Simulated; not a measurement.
**Simulated STM of Ni(111)-(√3×√3)R30°-H, hcp site**

Wanted: filled- and empty-state images of Ni(111)-(√3×√3)R30°-H, hcp site.

Method: plane-wave DFT, PBE-D3(BJ), built-in PAW, in the first sound run; inputs show where later runs differ.

## Step 1: The starting structure

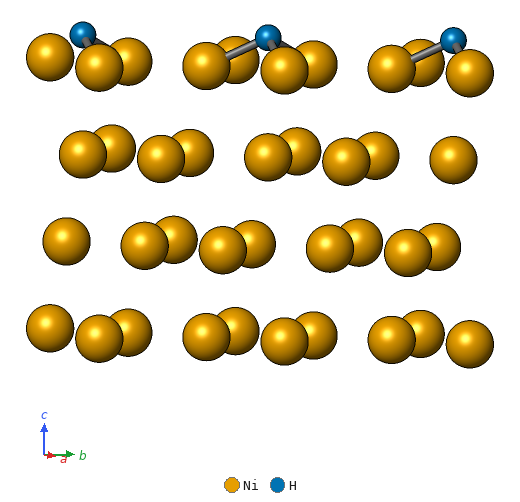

The cell as given, from the side, with the c axis up (nickel orange, hydrogen blue). 1×2×1 cells are drawn. Bonds to atoms that aren't drawn are left out. Some periodic images of atoms are drawn too.

The cell holds 13 atoms: 12 Ni and 1 H. Cell: a = 4.311 Å, b = 4.311 Å, c = 23.755 Å, α = 90.0°, β = 90.0°, γ = 60.0°. Vacuum lies along c.

## Step 2: Relaxation

The structure is relaxed first, because levels and dipoles at a surface follow the positions of the outer atoms.

File input.yaml:

```yaml
crystal:
  lattice:
    - [4.3111019473, 0.0, 0.0]
    - [2.1555509736, 3.7335238047, 0.0]
    - [0.0, 0.0, 23.7552513246]
  atoms:
    - { symbol: Ni, position: [0.0, 0.0, 0.3578156208], spin: 0.7 }
    - { symbol: Ni, position: [0.33333333, 0.33333333, 0.3578156208], spin: 0.7 }
    - { symbol: Ni, position: [0.66666667, 0.66666667, 0.3578156208], spin: 0.7 }
    - { symbol: Ni, position: [0.0, 0.66666667, 0.4433660921], spin: 0.7 }
    - { symbol: Ni, position: [0.33333333, 0.0, 0.4433660921], spin: 0.7 }
    - { symbol: Ni, position: [0.66666667, 0.33333333, 0.4433660921], spin: 0.7 }
    - { symbol: Ni, position: [0.0, 0.33333333, 0.5289165635], spin: 0.7 }
    - { symbol: Ni, position: [0.33333333, 0.66666667, 0.5289165635], spin: 0.7 }
    - { symbol: Ni, position: [0.66666667, 0.0, 0.5289165635], spin: 0.7 }
    - { symbol: Ni, position: [0.0, 0.0, 0.6144670348], spin: 0.7 }
    - { symbol: Ni, position: [0.33333333, 0.33333333, 0.6144670348], spin: 0.7 }
    - { symbol: Ni, position: [0.66666667, 0.66666667, 0.6144670348], spin: 0.7 }
    - { symbol: H, position: [0.6666666667, 1.0, 0.6421843792] }
magnetization:
  spin_polarized: true
kpoints:
  mp_grid: { grid: [8, 8, 1] }
hamiltonian:
  xc: pbe
  dispersion: d3bj
scf:
  occupations: { method: fermi_dirac, width: 0.1 }
  convergence: { dr2_threshold: 1.0e-08 }
efield:
  axis: 3
  dipole_correction: true
  ramp_position: 0.97
  ramp_width: 0.06
relax:
  f_tol: 0.015
  max_steps: 90
  constraints: [{ sites: [0, 1, 2, 3, 4, 5] }]
output:
  write_potential: true
  write_density: true
  volumetric_format: npy
```

Started as:

```sh
$ dft run input.yaml --threads 4 --pin off --max-ram 12288MiB --backend cpu --events-out ev --progress --plain --runs-dir out
```

Numbers of over 12 decimals in the logs are rounded to 6 here.

Log:

```text
Engine: dft, aarch64-unknown-linux-gnu
Pseudopotentials: kind: paw
Pseudopotential: Ni, paw, valence charge 18, recommended cutoff 420 eV (normal), Ni.paw
Pseudopotential: H, paw, valence charge 1, recommended cutoff 420 eV (normal), H.paw
Functional definition: PBE
  parameter kappa = 0.804
  parameter beta = 0.066725
  exchange = pbe_x(kappa = kappa, mu = beta*pi^2/3)
  correlation = pbe_c(beta = beta)
Crystal: 13 atoms, lattice volume = 382.355 Å³
Basis set: ecut = 420 eV, 7405 PW (Γ), exchange–correlation on 60×60×320 points (8 copies of the dense FFT grid, shifted against one another)
Bands: 136, of which v1, the nominal top of the filled ones, is band 109 counted from 1 (108 counted from 0)
Symmetry: 6 space group operations
k-points: 10 of 64 (time reversal used)
Non-local potential: Ni, projectors of the file, l = 0: 3, l = 1: 2, l = 2: 3, l = 3: 1
Non-local potential: H, projectors of the file, l = 0: 2, l = 1: 1
PAW form: soft (Blöchl's): semilocal exchange-correlation on the pseudo side does not see the compensation charge
PAW one-centre angular grid: Ni, 590 points (default); XC on 64 Gauss nodes
PAW one-centre angular grid: H, 110 points (default); XC on 64 Gauss nodes
Initial density: superposition of atomic densities (neutral atoms: chi_scale 0, normalization atom)
Starting moments: Σ|m| = 8.4 μB on 12 of 13 sites
Initial wavefunctions: pseudopotential atomic-orbital guess
Functional: x = pbe(κ = 0.804, μ = 0.219515), c = pbe(β = 0.066725)
SCF iter   1: F=—  HF=-70082.221152 eV  |F-HF|=—  |Δ(HF+E_count)|=         —  Δρ=2.98e-2 (↑1.25e-2 ↓2.98e-2)  dr2=8.10e0  dr2_m=6.57e-1  M=8.696 μB ∫|m|=9.193 μB  β_m=1.00  ethr=3.10e-3  p=-0.000 e·Å  D=-1.00e-6 V/Å  ΔV_dip=0.00 eV  dr2_dipole=1.49e-2  V_vac-E_F(+/−)=7.25/7.25 eV  ⟨swp⟩=9.6  Hψ=13559  notcnv=0  defer=140
Mixer restart at iter 1: flushing history
efield: sawtooth ramp at fractional position 0.9700 (set: `efield.ramp_position`, or a place that a band, a saddle search or an elastic batch's reference lends), width 0.0600; the density the first Hamiltonian is built on has a dipole p = -0.000 e·Å; the dipole correction subtracts the counter field D = -1.00e-6 V/Å, which shifts the + side's vacuum level by +0.00 eV against the − side's; the planar-averaged density in the ramp window peaks in size at 1.1e-5 e/Å³
preconditioner: auto → LDOS  [metal: Δε(μ)=0.019 eV  Ē_g=7.377 eV  σ=0.100 eV  W_gap=0.05  n_scr=96 (ndim 8)  ℏωp=20.9 eV  f_vac=0.596  D(μ)=23.36/eV (n_scr^D=228)]
spin=Collinear: LDOS preconditioning applied to the charge; magnetization (m = ρ↑ − ρ↓) channel mixes plain (no charge-response kernel on spin).
SCF iter   2: F=—  HF=-70084.168793 eV  |F-HF|=—  |Δ(HF+E_count)|=    1.95e0  Δρ=1.13e-2 (↑1.13e-2 ↓9.85e-3)  dr2=1.47e0  dr2_m=1.31e-2  M=8.483 μB ∫|m|=9.368 μB  β_m=0.33  ethr=3.10e-3  p=-0.004 e·Å  D=-1.91e-3 V/Å  ΔV_dip=0.05 eV  dr2_dipole=1.75e-3  V_vac-E_F(+/−)=6.48/6.43 eV  ⟨swp⟩=2.5  Hψ=4494  notcnv=0  defer=247
density mixer auto → msr1: a metal under ldos (density of states about μ 3.69 of a free-electron gas's, 96 screened modes)
SCF iter   3: F=—  HF=-70088.322656 eV  |F-HF|=—  |Δ(HF+E_count)|=    4.15e0  Δρ=6.01e-3 (↑6.01e-3 ↓5.92e-3)  dr2=4.03e-1  dr2_m=1.63e-2  M=8.423 μB ∫|m|=9.396 μB  β_m=0.54  ethr=6.76e-4  p=-0.003 e·Å  D=-1.22e-3 V/Å  ΔV_dip=0.03 eV  dr2_dipole=4.46e-7  V_vac-E_F(+/−)=5.98/5.95 eV  ⟨swp⟩=2.8  Hψ=4341  notcnv=0  defer=251
SCF iter   4: F=—  HF=-70092.726981 eV  |F-HF|=—  |Δ(HF+E_count)|=    4.40e0  Δρ=7.70e-3 (↑4.69e-3 ↓7.70e-3)  dr2=3.33e-1  dr2_m=2.57e-2  M=8.079 μB ∫|m|=9.199 μB  β_m=0.77  ethr=1.86e-4  p=0.004 e·Å  D=2.01e-3 V/Å  ΔV_dip=-0.05 eV  dr2_dipole=3.85e-3  V_vac-E_F(+/−)=5.36/5.40 eV  ⟨swp⟩=3.5  Hψ=5680  notcnv=0  defer=240
SCF iter   5: F=—  HF=-70093.537342 eV  |F-HF|=—  |Δ(HF+E_count)|=   8.10e-1  Δρ=4.42e-3 (↑2.84e-3 ↓4.42e-3)  dr2=9.32e-2  dr2_m=1.64e-2  M=7.733 μB ∫|m|=8.898 μB  β_m=0.82  ethr=1.53e-4  p=-0.002 e·Å  D=-7.72e-4 V/Å  ΔV_dip=0.02 eV  dr2_dipole=4.55e-4  V_vac-E_F(+/−)=5.12/5.10 eV  ⟨swp⟩=2.4  Hψ=4690  notcnv=0  defer=245
SCF iter   6: F=—  HF=-70093.549849 eV  |F-HF|=—  |Δ(HF+E_count)|=         —  Δρ=6.08e-3 (↑3.25e-3 ↓6.08e-3)  dr2=8.40e-2  dr2_m=5.81e-2  M=7.421 μB ∫|m|=8.541 μB  β_m=0.82  ethr=4.29e-5  p=0.003 e·Å  D=1.58e-3 V/Å  ΔV_dip=-0.04 eV  dr2_dipole=8.40e-3  V_vac-E_F(+/−)=5.15/5.19 eV  ⟨swp⟩=2.2  Hψ=4806  notcnv=0  defer=254
SCF iter   7: F=—  HF=-70093.542768 eV  |F-HF|=—  |Δ(HF+E_count)|=   7.08e-3  Δρ=1.79e-3 (↑1.28e-3 ↓1.79e-3)  dr2=2.41e-2  dr2_m=2.60e-3  M=7.382 μB ∫|m|=8.478 μB  β_m=0.83  ethr=3.87e-5  p=-0.005 e·Å  D=-2.41e-3 V/Å  ΔV_dip=0.06 eV  dr2_dipole=1.06e-3  V_vac-E_F(+/−)=5.13/5.07 eV  ⟨swp⟩=2.0  Hψ=4313  notcnv=0  defer=251
SCF iter   8: F=—  HF=-70093.551465 eV  |F-HF|=—  |Δ(HF+E_count)|=   8.70e-3  Δρ=2.03e-3 (↑1.97e-3 ↓2.03e-3)  dr2=3.94e-2  dr2_m=2.10e-4  M=7.364 μB ∫|m|=8.451 μB  β_m=0.62  ethr=1.11e-5  p=0.000 e·Å  D=1.49e-6 V/Å  ΔV_dip=-0.00 eV  dr2_dipole=1.21e-3  V_vac-E_F(+/−)=5.09/5.09 eV  ⟨swp⟩=2.8  Hψ=5516  notcnv=0  defer=254
SCF iter   9: F=—  HF=-70093.539822 eV  |F-HF|=—  |Δ(HF+E_count)|=   1.16e-2  Δρ=5.07e-4 (↑5.07e-4 ↓4.65e-4)  dr2=2.60e-3  dr2_m=9.05e-5  M=7.358 μB ∫|m|=8.447 μB  β_m=0.67  ethr=1.11e-5  p=-0.003 e·Å  D=-1.21e-3 V/Å  ΔV_dip=0.03 eV  dr2_dipole=1.72e-4  V_vac-E_F(+/−)=5.10/5.07 eV  ⟨swp⟩=2.1  Hψ=4288  notcnv=0  defer=254
SCF iter  10: F=—  HF=-70093.539065 eV  |F-HF|=—  |Δ(HF+E_count)|=   7.57e-4  Δρ=2.43e-4 (↑2.07e-4 ↓2.43e-4)  dr2=4.01e-4  dr2_m=1.69e-5  M=7.355 μB ∫|m|=8.445 μB  β_m=0.64  ethr=1.20e-6  p=-0.003 e·Å  D=-1.57e-3 V/Å  ΔV_dip=0.04 eV  dr2_dipole=6.73e-7  V_vac-E_F(+/−)=5.10/5.07 eV  ⟨swp⟩=2.0  Hψ=4023  notcnv=0  defer=253
SCF iter  11: F=—  HF=-70093.539020 eV  |F-HF|=—  |Δ(HF+E_count)|=   4.44e-5  Δρ=6.39e-5 (↑5.12e-5 ↓6.39e-5)  dr2=1.61e-5  dr2_m=1.00e-5  M=7.353 μB ∫|m|=8.444 μB  β_m=0.65  ethr=1.85e-7  p=-0.004 e·Å  D=-1.67e-3 V/Å  ΔV_dip=0.04 eV  dr2_dipole=3.54e-7  V_vac-E_F(+/−)=5.11/5.07 eV  ⟨swp⟩=2.0  Hψ=4606  notcnv=0  defer=253
SCF iter  12: F=—  HF=-70093.539027 eV  |F-HF|=—  |Δ(HF+E_count)|=   6.35e-6  Δρ=3.75e-5 (↑2.61e-5 ↓3.75e-5)  dr2=3.08e-6  dr2_m=2.97e-6  M=7.355 μB ∫|m|=8.445 μB  β_m=0.82  ethr=7.41e-9  p=-0.004 e·Å  D=-1.66e-3 V/Å  ΔV_dip=0.04 eV  dr2_dipole=6.35e-7  V_vac-E_F(+/−)=5.11/5.07 eV  ⟨swp⟩=3.5  Hψ=5569  notcnv=0  defer=253
[...]
SCF iter   5: F=—  HF=-70093.709911 eV  |F-HF|=—  |Δ(HF+E_count)|=   1.23e-5  Δρ=6.38e-5 (↑4.67e-5 ↓6.38e-5)  dr2=9.54e-6  dr2_m=7.22e-6  M=7.446 μB ∫|m|=8.539 μB  β_m=0.73  ethr=1.97e-8  p=-0.006 e·Å  D=-3.00e-3 V/Å  ΔV_dip=0.07 eV  dr2_dipole=3.84e-7  V_vac-E_F(+/−)=5.13/5.06 eV  ⟨swp⟩=2.0  Hψ=3954  notcnv=0  defer=253
SCF iter   6: F=—  HF=-70093.709917 eV  |F-HF|=—  |Δ(HF+E_count)|=   6.00e-6  Δρ=4.89e-5 (↑4.89e-5 ↓2.95e-5)  dr2=1.31e-5  dr2_m=1.22e-6  M=7.447 μB ∫|m|=8.539 μB  β_m=0.67  ethr=4.39e-9  p=-0.006 e·Å  D=-2.95e-3 V/Å  ΔV_dip=0.07 eV  dr2_dipole=8.51e-7  V_vac-E_F(+/−)=5.13/5.06 eV  ⟨swp⟩=3.0  Hψ=5481  notcnv=0  defer=253
SCF iter   7: F=—  HF=-70093.709913 eV  |F-HF|=—  |Δ(HF+E_count)|=   4.06e-6  Δρ=1.09e-5 (↑8.44e-6 ↓1.09e-5)  dr2=1.27e-6  dr2_m=5.63e-8  M=7.446 μB ∫|m|=8.539 μB  β_m=0.60  ethr=4.39e-9  p=-0.006 e·Å  D=-2.98e-3 V/Å  ΔV_dip=0.07 eV  dr2_dipole=6.88e-8  V_vac-E_F(+/−)=5.13/5.06 eV  ⟨swp⟩=2.2  Hψ=4547  notcnv=0  defer=253
SCF iter   8: F=—  HF=-70093.709912 eV  |F-HF|=—  |Δ(HF+E_count)|=   1.15e-7  Δρ=4.31e-6 (↑4.26e-6 ↓4.31e-6)  dr2=1.51e-7  dr2_m=1.50e-8  M=7.446 μB ∫|m|=8.538 μB  β_m=0.54  ethr=5.85e-10  p=-0.006 e·Å  D=-2.98e-3 V/Å  ΔV_dip=0.07 eV  dr2_dipole=2.42e-9  V_vac-E_F(+/−)=5.14/5.06 eV  ⟨swp⟩=3.2  Hψ=5316  notcnv=0  defer=253
SCF iter   9: F=—  HF=-70093.709912 eV  |F-HF|=—  |Δ(HF+E_count)|=   4.09e-8  Δρ=1.47e-6 (↑1.47e-6 ↓1.46e-6)  dr2=1.18e-8  dr2_m=4.22e-9  M=7.446 μB ∫|m|=8.538 μB  β_m=0.55  ethr=6.95e-11  p=-0.006 e·Å  D=-2.98e-3 V/Å  ΔV_dip=0.07 eV  dr2_dipole=2.12e-9  V_vac-E_F(+/−)=5.14/5.06 eV  ⟨swp⟩=2.2  Hψ=4122  notcnv=0  defer=253
SCF iter  10: F=—  HF=-70093.709912 eV  |F-HF|=—  |Δ(HF+E_count)|=   2.63e-8  Δρ=9.45e-7 (↑8.42e-7 ↓9.45e-7)  dr2=3.21e-9  dr2_m=1.55e-9  M=7.446 μB ∫|m|=8.538 μB  β_m=0.63  ethr=5.43e-12  p=-0.006 e·Å  D=-2.98e-3 V/Å  ΔV_dip=0.07 eV  dr2_dipole=1.29e-11  V_vac-E_F(+/−)=5.14/5.06 eV  ⟨swp⟩=2.3  Hψ=4390  notcnv=0  defer=253
SCF iter  11: F=-70093.709913 eV  HF=-70093.709913 eV  |F-HF|=7.28e-10  |Δ(HF+E_count)|=   2.39e-8  Δρ=7.11e-7 (↑1.72e-7 ↓7.11e-7)  dr2=3.61e-9  dr2_m=5.23e-10  M=7.446 μB ∫|m|=8.538 μB  ethr=1.48e-12  p=-0.006 e·Å  D=-2.98e-3 V/Å  ΔV_dip=0.07 eV  dr2_dipole=6.18e-10  V_vac-E_F(+/−)=5.14/5.06 eV  ⟨swp⟩=6.2  Hψ=17315  notcnv=0
SCF 4 converged in 11 iterations: F = -70093.709913 eV  dr2 = 3.61e-9
  greatest PAW one-centre occupation: 1.001 electrons in one spin orbital (limit 2), on the Ni atom at site 2 (counted from 0), in its partial waves of l = 1
relax step   4: F+E_penalty+E_count = -70093.70991251 eV  Δ(F+E_penalty+E_count) = -2.153e-3 eV  max|allowed force component| = 1.238e-2 eV/Å  Δτ_max = 0.0259 Å  (11 SCF iters, accepted)
NSCF: frozen V_eff on 10 k-points
the band table was solved once a step of the walk had ended and its energy, with any forces and stress, was formed, with the checks that follow a solve (14103 applications of the Hamiltonian). They found nothing against the state; the energy, forces and stress were not computed again (output.eigenvalues in the input reference)
WARN: The output density's exchange-correlation potential varies sharply where the density is thin. Do not read a vacuum level from v_tot or v_xc, or from such a field of the output density. On a cell that repeats whose density bears no net charge and no dipole along the vacuum's axis use v_es (v_loc + v_h of the components); under efield.dipole_correction with no amplitude use v_es + v_field, which holds any externa [...]
SCF converged after 11 iterations
Magnetization: 7.4459 μB (112.2229 up, 104.7771 down)
Absolute magnetization: 8.5470 μB (∫|ρ↑−ρ↓|, with the PAW one-centre terms)
Spin contamination: 0.1089 ħ² per cell (⟨S²⟩ above its minimum at these occupations)
Per-site moments (μB) at R_I (Å): [(0.708046, 1.026719), (0.708046, 1.026719), (0.708046, 1.026719), (0.716549, 1.011014), (0.716549, 1.011014), (0.716549, 1.011014), (0.677159, 1.014844), (0.677159, 1.014844), (0.711694, 1.011014), (0.493177, 0.701564), (0.493177, 0.701564), (0.493177, 0.701564), (-0.00670565, 0.701564)]
Free energy (F): -70093.709913 eV
Harris-Foulkes:  -70093.709913 eV  (|F-HF|=7.28e-10)
Internal energy: -70093.022039 eV  (E = F + TS)
E sigma→0 (E₀):  -70093.365976 eV
Entropy (-TS):   -0.687873 eV (-52.913 meV/atom)
Fermi energy:    2.946189 eV
Dipole field:    D = -0.002959 V/Å  (p = -0.006254 e·Å, saw-weighted, corrected)
Work function:   Φ+ = 5.1348 eV   Φ− = 5.0645 eV
Levels:          The Fermi level and band energies are counted from a zero that moves with the ramp; work functions are not
--- Per-component energies (eV) ---
  E_band       = -6676.389319
  E_kinetic    = 3394.506312
  E_local      = -509023.508193  (includes V_loc(G=0)·N_el)
  E_nonlocal   = 7641.295307
  E_hartree    = 249473.657245
  E_xc         = -1019.870262
  E_vxc        = -1314.512282  (∫ρ·V_xc dr)
  E_paw        = -19567.038006  (= ΣΔE_a)
  E_vpaw       = -6321.257280  (= ΣTr[D̂ρ^β])
  E_aug_tail   = 0.005536  (compensation charges beyond the density's cutoff)
  E_efield     = 0.000009  (sawtooth field / dipole correction)
  E_vefield    = -0.215942  (∫n·V_field dr)
  E_ewald      = 199012.140340
  E_disp       = -4.210328  (pairwise vdW)
  E_smearing   = -0.687873  (= −TS)
  E_closure    = -0.000000  (closes the sum)
  Σ components = -70093.709913   (vs F -70093.709913, Δ=0.00e0)
--- Forces (eV/Å), atoms counted from 1 ---
  atom   1  Ni     0.00757384     0.00000000     0.21468265
  atom   2  Ni    -0.00378692     0.00655914     0.21468265
  atom   3  Ni    -0.00378692    -0.00655914     0.21468265
  atom   4  Ni     0.00285606    -0.00494683    -0.21575066
  atom   5  Ni    -0.00571211    -0.00000000    -0.21575066
  atom   6  Ni     0.00285606     0.00494683    -0.21575066
  atom   7  Ni    -0.00000000     0.00000000     0.00133996
  atom   8  Ni     0.00000000    -0.00000000     0.00133996
  atom   9  Ni     0.00000000     0.00000000     0.00091289
  atom  10  Ni     0.00436081     0.00000000    -0.00426159
  atom  11  Ni    -0.00218040     0.00377657    -0.00426159
  atom  12  Ni    -0.00218040    -0.00377657    -0.00426159
  atom  13  H      0.00000000     0.00000000     0.01238264
  max |Σ_I F_I| component: 1.34e-5 eV/Å
--- Band table (eV; the first three rows and the last of 20) ---
  k-point 0 ↑: bands = [... 105 lower, 2.1849, 2.1849, 2.2078, 2.2255, 2.2255, 2.3464, 2.3464, 2.9139, ... 23 higher]
  k-point 1 ↑: bands = [... 105 lower, 2.1916, 2.2223, 2.2586, 2.2914, 2.3294, 2.3363, 2.6199, 3.5454, ... 23 higher]
  k-point 2 ↑: bands = [... 105 lower, 2.2568, 2.2803, 2.3204, 2.3637, 2.3699, 2.4198, 3.2222, 3.9743, ... 23 higher]
  k-point 9 ↓: bands = [... 105 lower, 2.8805, 2.8920, 2.8990, 2.9675, 3.0739, 3.1058, 3.1326, 3.1338, ... 23 higher]
--- Relaxed structure (4 steps of the walk, 4 accepted, 0 SCFs on fresh bases) ---
  F+E_penalty+E_count = -70093.70991251 eV   max|allowed force component| = 1.238e-2 eV/Å
  atoms:
    - { symbol: Ni, position: [-1.6666667277056908e-9, 0, 0.3578156208] }
    - { symbol: Ni, position: [0.333333, 0.333333, 0.3578156208] }
    - { symbol: Ni, position: [0.666667, 0.666667, 0.3578156208] }
    - { symbol: Ni, position: [-5.551115123125783e-17, 0.666667, 0.443366] }
    - { symbol: Ni, position: [0.333333, 0.0, 0.443366] }
    - { symbol: Ni, position: [0.666667, 0.333333, 0.443366] }
    - { symbol: Ni, position: [-5.551115123125783e-17, 0.333333, 0.527428] }
    - { symbol: Ni, position: [0.333333, 0.666667, 0.527428] }
    - { symbol: Ni, position: [0.666667, 0.0, 0.526946] }
    - { symbol: Ni, position: [-0.00154806, -1.710848541806026e-19, 0.611876] }
    - { symbol: Ni, position: [0.334881, 0.331785, 0.611876] }
    - { symbol: Ni, position: [0.666667, 0.668215, 0.611876] }
    - { symbol: H, position: [0.666667, 1.000000, 0.650610] }
```

Run time: 3.2 min. Hardware: 4 threads of Arm Neoverse V1, shared host; peak memory 1.6 GiB.

Step by step:

| step | energy less that of the first step (eV) | largest force component (eV/Å) |
| --- | --- | --- |
| 1 | 0.0000 | 1.1580 |
| 2 | -0.1038 | 0.7462 |
| 3 | -0.1687 | 0.1350 |
| 4 | -0.1709 | 0.0124 |

Forces are held to the 6 operations that the run works with; a distortion that breaks them can't arise in this run.

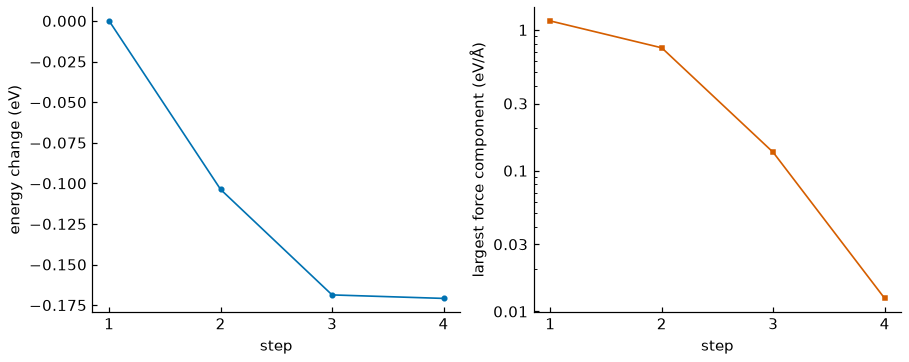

Energy and largest force along the relaxation.

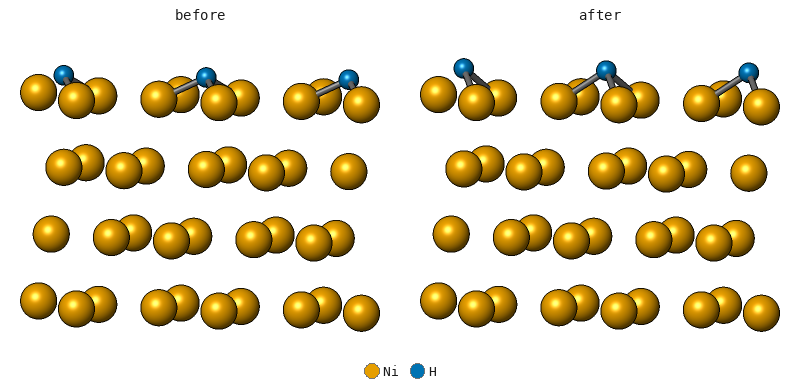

The structure before and after the relaxation, drawn at the same scale. Bonds to atoms that aren't drawn are left out.

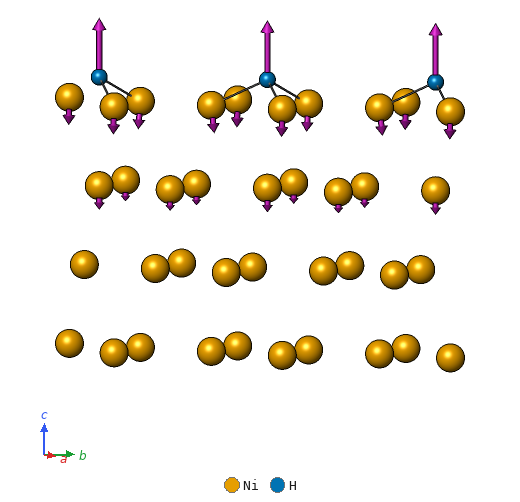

Displacements in the relaxation, exaggerated; the longest in the cell stands for 0.20 Å. Bonds to atoms that aren't drawn are left out. 1×2×1 cells are drawn. Some periodic images of atoms are drawn too.

The atoms that moved most (Å):

| atom | dx | dy | dz | length |
| --- | --- | --- | --- | --- |
| H13 | 0.000 | 0.000 | 0.200 | 0.200 |
| Ni11 | 0.003 | -0.006 | -0.062 | 0.062 |
| Ni10 | -0.007 | 0.000 | -0.062 | 0.062 |
| Ni12 | 0.003 | 0.006 | -0.062 | 0.062 |
| Ni9 | 0.000 | 0.000 | -0.047 | 0.047 |
| Ni7 | 0.000 | 0.000 | -0.035 | 0.035 |
| Ni8 | 0.000 | 0.000 | -0.035 | 0.035 |

Numbers from this step:

```yaml
energy_at_zero_smearing: -70093.3660 eV
total_moment: 7.446 μB
work_function_upper_face: 5.135 eV
work_function_lower_face: 5.064 eV
dipole_along_the_normal: -0.006254 e·Å
step_between_the_vacuum_levels: 0.07029 eV
```

[end of part 1 of 3]

[Logs are printed without paths, hosts, clocks, repeated set-up lines and the standing remarks that a program may print on its own settings, such as how far it seeks lower states.]

[Hosts, paths, dates, database ids (printed as entryN), source tags and the programs' standing remarks are cut or masked in the printed files.]
